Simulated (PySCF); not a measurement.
## Electronic structure of C2H6SSi (SMILES C=C[SiH2]S) in real space

```csv
atom,x (Å),y (Å),z (Å)
C,1.6196,0.7188,0.2172
C,0.6549,0.1763,-0.5095
Si,-0.6919,-0.9447,0.1698
S,-2.5957,-0.1252,-0.4348
H,1.7012,0.5386,1.2770
H,2.3729,1.3648,-0.2077
H,0.6228,0.3971,-1.5709
H,-0.6892,-2.2642,-0.4450
H,-0.6624,-0.9955,1.6282
H,-2.3233,1.1387,-0.1468
```

Geometry: GFN2-xTB.

All numbers below come from PySCF 2.14.0, CAM-B3LYP/def2-SVPD, SCF density, gas phase.

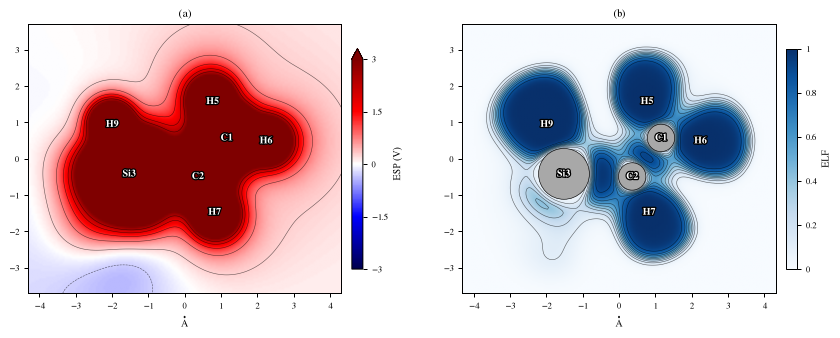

Figure 1. (a) molecular electrostatic potential; (b) ELF on the plane of atoms C1, C2 and Si3. Grey discs cover the atomic cores in the ELF map.

Question: Interpret the plot.

Answer: The section cuts through C, Si and H sites. C–C (1.32 Å): the ELF peaks at about 0.95 between the atoms (a short, multiple covalent bond). C–Si (1.88 Å): the ELF peaks at about 1 between the atoms, as expected for a covalent bond. C–H (1.08 Å): the ELF climbs to about 1 towards the hydrogen, as it does in any bond to H; an ordinary covalent bond to hydrogen. Si–H (1.46 Å): the ELF climbs to about 1 towards the hydrogen. In this plane, outside the dense part of the molecule, the potential is most negative (−0.4 V) near S4, which lies off the plane.

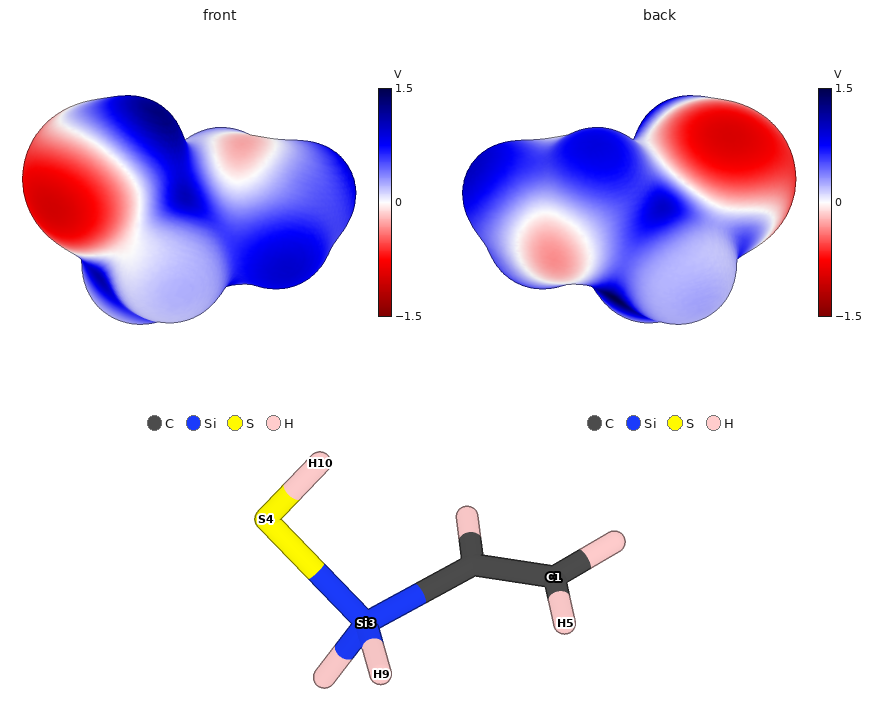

Figure 2. The molecular electrostatic potential painted on the density surface at 0.002 e/bohr³, seen from the front and from behind; red is negative and blue positive. The bare structure is drawn below in the same view.

Question: Where is the surface potential most negative and most positive?

Answer: The most negative region (about −1.0 V, or −23 kcal/mol for a unit charge) lies over S4, the most positive (about +1.3 V, or +30 kcal/mol for a unit charge) over Si3 and H10.

Question: What dipole moment does the calculation give?

Answer: Its dipole moment is 2.03 D.

Timing: the TDDFT CAM-B3LYP/def2-SVPD run behind this (10 atoms in its input) needed 13 s of wall time on one thread of Intel Xeon 6975P-C, with a peak memory of 0.56 GiB. The host was shared with other jobs, which can slow a run.
